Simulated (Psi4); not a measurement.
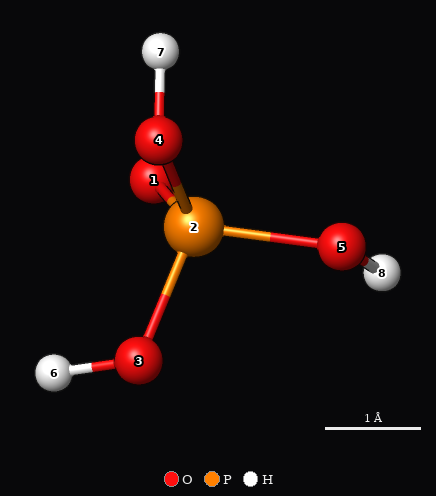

Figure 1. The structure as given in the input (ball-and-stick view, seen at a tilt; atoms are numbered from 1 in the order of the input).

PH3O4: energy and gradient calculation

The run: energy and gradient calculation of PH3O4, SMILES O=P(O)(O)O. Method and program: PBE/def2-SVP, RKS (Psi4 1.11).

The geometry comes from this level: PBE0-D4/def2-TZVP.

**Input file (job.py)**
```python
import psi4

psi4.set_memory('1600 MB')
psi4.set_num_threads(1)
psi4.set_output_file('run.log', False)

mol = psi4.geometry("""
0 1
O     -1.271500     0.446400     0.873000
P     -0.114800     0.040000     0.079100
O      1.241300    -0.151600     0.874100
O      0.314200     1.029700    -1.080300
O     -0.249400    -1.338000    -0.689400
H      1.312600     0.470000     1.605800
H     -0.448700     1.471000    -1.468000
H     -0.783700    -1.967500    -0.194200
symmetry c1
""")

psi4.set_options(dict(basis='def2-SVP', reference='rks', scf_type='df', guess='modhuckel'))

E = psi4.gradient("pbe")
print('gradient / Eh bohr^-1')
print(E.np.round(6))
```

Run as:
```bash
python job.py
```

**The program's output**
```
[ 0.00052206 -0.00021185 -0.00039852]
 [-0.0275567   0.01293618 -0.00496545]
 [-0.02043754 -0.0133569   0.01892475]
 [-0.00592129  0.01933779  0.02306256]
 [-0.00056299 -0.00833597 -0.00922873]
 [ 0.01007552 -0.00527214  0.00477612]
 [ 0.0067761   0.00782124 -0.006806  ]]

    h
    h
    h

    -----------------------------------------------------------------------

    Memory:     1.5 GiB
    Threads:    1
                ecpint, einsums, f̶o̶r̶t̶e̶, gauxc, gcp, g̶d̶m̶a̶, geometric, g̶p̶u̶_̶d̶f̶c̶c̶,
                i̶n̶t̶e̶g̶r̶a̶t̶o̶r̶x̶x̶, i̶p̶i̶, libefp, m̶d̶i̶, m̶p̶2̶d̶, m̶r̶c̶c̶, ooo,
                o̶p̶e̶n̶f̶e̶r̶m̶i̶o̶n̶p̶s̶i̶4̶, pcmsolver, p̶s̶i̶4̶f̶o̶c̶k̶c̶i̶, p̶s̶i̶x̶a̶s̶,
                p̶y̶e̶i̶n̶s̶u̶m̶s̶, r̶e̶s̶p̶, s̶i̶m̶i̶n̶t̶, s̶n̶s̶m̶p̶2̶,
                v̶2̶r̶d̶m̶_̶c̶a̶s̶s̶c̶f̶

gradient() will perform analytic gradient computation.

   => Loading Basis Set <=

    Name: DEF2-SVP
    Role: ORBITAL
    Keyword: BASIS

         ---------------------------------------------------------
                                   SCF
                              RKS Reference
                        1 Threads,   1525 MiB Core
         ---------------------------------------------------------

  ==> Geometry <==

    Molecular point group: c1
    Full point group: C1

    Geometry (in Angstrom), charge = 0, multiplicity = 1:

       Center              X                  Y                   Z               Mass
    ------------   -----------------  -----------------  -----------------  -----------------
         O           -1.241681375447     0.436231155974     0.852263497175    15.994914619570
         P           -0.084981375447     0.029831155974     0.058363497175    30.973761998420
         O            1.271118624553    -0.161768844026     0.853363497175    15.994914619570
         O            0.344018624553     1.019531155974    -1.101036502825    15.994914619570
         O           -0.219581375447    -1.348168844026    -0.710136502825    15.994914619570
         H            1.342418624553     0.459831155974     1.585063497175     1.007825032230
         H           -0.418881375447     1.460831155974    -1.488736502825     1.007825032230
         H           -0.753881375447    -1.977668844026    -0.214936502825     1.007825032230

  Running in c1 symmetry.

  Rotational constants: A =      0.15209  B =      0.15097  C =      0.15094 [cm^-1]
  Rotational constants: A =   4559.58031  B =   4526.10948  C =   4525.04817 [MHz]
  Nuclear repulsion =  282.030230564181409

  Charge       = 0
  Multiplicity = 1
  Electrons    = 50
  Nalpha       = 25
  Nbeta        = 25

  ==> Algorithm <==

  SCF Algorithm Type is DF.
  DIIS enabled.
  MOM disabled.
  Fractional occupation disabled.
  Guess Type is MODHUCKEL.
  Energy threshold   = 1.00e-08
  Density threshold  = 1.00e-08
  Integral threshold = 1.00e-12

  ==> Primary Basis <==

  Basis Set: DEF2-SVP
    Blend: DEF2-SVP
    Number of shells: 41
    Number of basis functions: 89
    Number of Cartesian functions: 94
    Spherical Harmonics?: true
    Max angular momentum: 2

  ==> DFT Potential <==

   => LibXC <=

    Version 7.1.2

   => Composite Functional: PBE <=

    PBE GGA Exchange-Correlation Functional

    Deriv               =              1
    GGA                 =           TRUE
    Meta                =          FALSE

    Exchange Hybrid     =          FALSE
    MP2 Hybrid          =          FALSE

   => Exchange Functionals <=

    1.0000     XC_GGA_X_PBE

   => Correlation Functionals <=

    1.0000     XC_GGA_C_PBE

   => LibXC Density Thresholds  <==

    XC_GGA_C_PBE:  1.00E-12
    XC_GGA_X_PBE:  1.00E-15

   => Molecular Quadrature <=

    Radial Scheme          =       TREUTLER
    Pruning Scheme         =           NONE
    Nuclear Scheme         =       TREUTLER

    Blocking Scheme        =         OCTREE
    BS radius alpha        =              1
    Pruning alpha          =              1
    Radial Points          =             75
    Spherical Points       =            302
    Total Points           =         171960
    Total Blocks           =           1355
    Max Points             =            256
    Max Functions          =             87
    Weights Tolerance      =       1.00E-15

   => Loading Basis Set <=

    Name: (DEF2-SVP AUX)
    Role: JKFIT
    Keyword: DF_BASIS_SCF

  ==> Integral Setup <==

  DFHelper Memory: AOs need 0.032 GiB; user supplied 0.769 GiB.
  SCF_SUBTYPE=INCORE selected. In-core MEM_DF algorithm will be used.
  Using in-core AOs.

  ==> MemDFJK: Density-Fitted J/K Matrices <==

    J tasked:                   Yes
    K tasked:                    No
    wK tasked:                   No
    Memory [MiB]:               787
    Algorithm:                 Core
    Schwarz Cutoff:           1E-12
    Mask sparsity (%):       0.2525
    Fitting Condition:        1E-10

   => Auxiliary Basis Set <=

  Basis Set: (DEF2-SVP AUX)
    Blend: DEF2-UNIVERSAL-JKFIT
    Number of shells: 156
    Number of basis functions: 490
    Number of Cartesian functions: 587
    Spherical Harmonics?: true
    Max angular momentum: 4

  Cached 100.0% of DFT collocation blocks in 0.349 [GiB].

  Minimum eigenvalue in the overlap matrix is 1.1841024797E-02.
  Reciprocal condition number of the overlap matrix is 2.7049519979E-03.
    Using symmetric orthogonalization.

  ==> Pre-Iterations <==

   -------------------------------------------------------
    Irrep   Nso     Nmo     Nalpha   Nbeta   Ndocc  Nsocc
   -------------------------------------------------------
     A         89      89      25      25      25       0
   -------------------------------------------------------
    Total      89      89      25      25      25       0
   -------------------------------------------------------

  ==> Iterations <==

                           Total Energy        Delta E     RMS |[F,P]|

   @DF-RKS iter   1:  -641.90159050649606   -6.41902e+02   2.51918e-02 DIIS/ADIIS
   @DF-RKS iter   2:  -641.19590788688151    7.05683e-01   2.52793e-02 DIIS/ADIIS
   @DF-RKS iter   3:  -642.72974617109855   -1.53384e+00   1.36829e-02 DIIS/ADIIS
   @DF-RKS iter   4:  -643.23565433784984   -5.05908e-01   5.78494e-03 DIIS/ADIIS
   @DF-RKS iter   5:  -643.31225542749303   -7.66011e-02   2.73937e-03 DIIS/ADIIS
   @DF-RKS iter   6:  -643.33422261345413   -2.19672e-02   5.60491e-04 DIIS/ADIIS
   @DF-RKS iter   7:  -643.33508851526551   -8.65902e-04   1.59815e-04 DIIS/ADIIS
   @DF-RKS iter   8:  -643.33517172390179   -8.32086e-05   2.94835e-05 DIIS
   @DF-RKS iter   9:  -643.33517446272197   -2.73882e-06   2.75046e-06 DIIS
   @DF-RKS iter  10:  -643.33517448345856   -2.07366e-08   4.58851e-07 DIIS
   @DF-RKS iter  11:  -643.33517448368343   -2.24873e-10   3.59319e-07 DIIS
   @DF-RKS iter  12:  -643.33517448405155   -3.68118e-10   6.09378e-08 DIIS
   @DF-RKS iter  13:  -643.33517448406337   -1.18234e-11   1.42485e-09 DIIS
  Energy and wave function converged.

  ==> Post-Iterations <==

   Electrons on quadrature grid:
      Ntotal   =   49.9999950148 ; deviation = -4.985e-06

    Orbital Energies [Eh]
    ---------------------

    Doubly Occupied:

       1A    -76.432457     2A    -18.789254     3A    -18.789139
       4A    -18.789135     5A    -18.708427     6A     -6.428123
       7A     -4.650261     8A     -4.650258     9A     -4.648944
      10A     -1.008375    11A     -0.940836    12A     -0.940803
      13A     -0.862188    14A     -0.601992    15A     -0.504189
      16A     -0.504081    17A     -0.409224    18A     -0.375215
      19A     -0.375174    20A     -0.323181    21A     -0.323105
      22A     -0.310792    23A     -0.285635    24A     -0.244509
      25A     -0.244485

    Virtual:

      26A      0.000243    27A      0.042095    28A      0.042112
      29A      0.112872    30A      0.134008    31A      0.134069
      32A      0.183368    33A      0.299227    34A      0.462345
      35A      0.462586    36A      0.483550    37A      0.505712
      38A      0.505791    39A      0.551366    40A      0.601116
      41A      0.601278    42A      0.799219    43A      0.799332
      44A      0.806580    45A      0.872810    46A      0.872979
      47A      0.908200    48A      0.948324    49A      0.948404
      50A      0.948757    51A      1.023870    52A      1.024126
      53A      1.108620    54A      1.108970    55A      1.118953
      56A      1.190641    57A      1.299013    58A      1.299049
      59A      1.300540    60A      1.371270    61A      1.371381
      62A      1.380475    63A      1.496546    64A      1.629536
      65A      1.630008    66A      1.674794    67A      2.113509
      68A      2.113678    69A      2.121816    70A      2.516598
      71A      2.543341    72A      2.543579    73A      2.594147
      74A      2.594434    75A      2.749877    76A      2.750074
      77A      2.779181    78A      2.818933    79A      2.819045
      80A      2.829388    81A      2.918141    82A      2.918406
      83A      2.980906    84A      3.122807    85A      3.122953
      86A      3.296291    87A      3.572821    88A      3.573046
      89A      3.574737

    Final Occupation by Irrep:
              A
    DOCC [    25 ]
    NA   [    25 ]
    NB   [    25 ]

  @DF-RKS Final Energy:  -643.33517448406337

   => Energetics <=

    Nuclear Repulsion Energy =            282.0302305641814087
    One-Electron Energy =               -1448.8538541819864349
    Two-Electron Energy =                 581.9819131646513597
    DFT Exchange-Correlation Energy =     -58.4934640309098128
    Empirical Dispersion Energy =           0.0000000000000000
    VV10 Nonlocal Energy =                  0.0000000000000000
    Total Energy =                       -643.3351744840633728

Computation Completed

Properties will be evaluated at   0.000000,   0.000000,   0.000000 [a0]

Properties computed using the SCF density matrix

 Multipole Moments:

 ------------------------------------------------------------------------------------
     Multipole            Electronic (a.u.)      Nuclear  (a.u.)        Total (a.u.)
 ------------------------------------------------------------------------------------

 L = 1.  Multiply by 2.5417464519 to convert [e a0] to [Debye]
 Dipole X            :         -0.1943958            0.2379755            0.0435798
 Dipole Y            :          0.0674935           -0.0811490           -0.0136555
 Dipole Z            :          0.1341507           -0.1653985           -0.0312478
 Magnitude           :                                                    0.0553362

 ------------------------------------------------------------------------------------

	total time  =          4 seconds =       0.07 minutes

         ------------------------------------------------------------
                                   SCF GRAD
         ------------------------------------------------------------

  ==> Geometry <==

    Molecular point group: c1
    Full point group: C1

    Geometry (in Angstrom), charge = 0, multiplicity = 1:

       Center              X                  Y                   Z               Mass
    ------------   -----------------  -----------------  -----------------  -----------------
         O           -1.241681375447     0.436231155974     0.852263497175    15.994914619570
         P           -0.084981375447     0.029831155974     0.058363497175    30.973761998420
         O            1.271118624553    -0.161768844026     0.853363497175    15.994914619570
         O            0.344018624553     1.019531155974    -1.101036502825    15.994914619570
         O           -0.219581375447    -1.348168844026    -0.710136502825    15.994914619570
         H            1.342418624553     0.459831155974     1.585063497175     1.007825032230
         H           -0.418881375447     1.460831155974    -1.488736502825     1.007825032230
         H           -0.753881375447    -1.977668844026    -0.214936502825     1.007825032230

  Nuclear repulsion =  282.030230564181409

  ==> Basis Set <==

  Basis Set: DEF2-SVP
    Blend: DEF2-SVP
    Number of shells: 41
    Number of basis functions: 89
    Number of Cartesian functions: 94
    Spherical Harmonics?: true
    Max angular momentum: 2

  ==> DFJKGrad: Density-Fitted SCF Gradients <==

    Gradient:                    1
    J tasked:                  Yes
    K tasked:                   No
    wK tasked:                  No
    Integrals threads:           1
    Memory [MiB]:             1144
    Schwarz Cutoff:          1E-12
    Fitting Condition:       1E-10

   => Auxiliary Basis Set <=

  Basis Set: (DEF2-SVP AUX)
    Blend: DEF2-UNIVERSAL-JKFIT
    Number of shells: 156
    Number of basis functions: 490
    Number of Cartesian functions: 587
    Spherical Harmonics?: true
    Max angular momentum: 4

  ==> DFT Potential <==

   => LibXC <=

    Version 7.1.2

   => Composite Functional: PBE <=

    PBE GGA Exchange-Correlation Functional

    Deriv               =              1
    GGA                 =           TRUE
    Meta                =          FALSE

    Exchange Hybrid     =          FALSE
    MP2 Hybrid          =          FALSE

   => Exchange Functionals <=

    1.0000     XC_GGA_X_PBE

   => Correlation Functionals <=

    1.0000     XC_GGA_C_PBE

   => LibXC Density Thresholds  <==

    XC_GGA_C_PBE:  1.00E-12
    XC_GGA_X_PBE:  1.00E-15

   => Molecular Quadrature <=

    Radial Scheme          =       TREUTLER
    Pruning Scheme         =           NONE
    Nuclear Scheme         =       TREUTLER

    Blocking Scheme        =         OCTREE
    BS radius alpha        =              1
    Pruning alpha          =              1
    Radial Points          =             75
    Spherical Points       =            302
    Total Points           =         171960
    Total Blocks           =           1355
    Max Points             =            256
    Max Functions          =             87
    Weights Tolerance      =       1.00E-15

  -Total Gradient:
     Atom            X                  Y                   Z
    ------   -----------------  -----------------  -----------------
       1        0.037186491208    -0.013062457471    -0.025529096972
       2        0.000522058683    -0.000211853425    -0.000398521402
       3       -0.027556702398     0.012936184061    -0.004965445674
       4       -0.020437541078    -0.013356899967     0.018924752445
       5       -0.005921286197     0.019337789237     0.023062557212
       6       -0.000562991356    -0.008335972862    -0.009228731400
       7        0.010075516172    -0.005272143733     0.004776123388
       8        0.006776099572     0.007821236106    -0.006806004438

	total time  =          1 seconds =       0.02 minutes
```

**Standard output**
```
gradient / Eh bohr^-1
[[ 0.037186 -0.013062 -0.025529]
 [ 0.000522 -0.000212 -0.000399]
 [-0.027557  0.012936 -0.004965]
 [-0.020438 -0.013357  0.018925]
 [-0.005921  0.019338  0.023063]
 [-0.000563 -0.008336 -0.009229]
 [ 0.010076 -0.005272  0.004776]
 [ 0.006776  0.007821 -0.006806]]
```

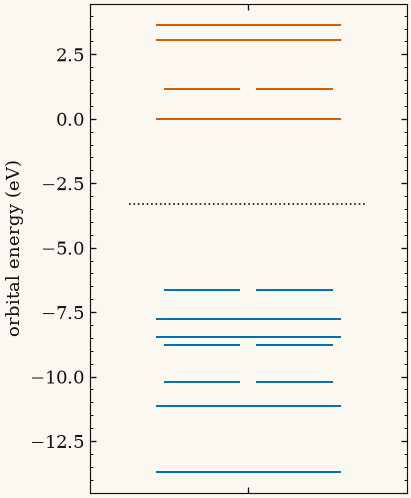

Figure 2. Orbital energies near the frontier; the dotted line parts filled from empty levels, and levels within 0.02 eV of each other stand side by side. Highest filled −6.65 eV, lowest empty 0.01 eV, 6.66 eV apart.

**Summary**

- outcome: converged
- total energy: −643.335174 hartree
- basis functions: 89
- largest force: 2.415 eV/Å
- HOMO: −6.65 eV
- LUMO: 0.01 eV
- dipole moment: 0.14 D
- hardware: 1 thread of AMD EPYC (Zen 5), 24 GiB of memory available, shared host
- wall time: 5.4 s
- peak memory: 0.6 GiB
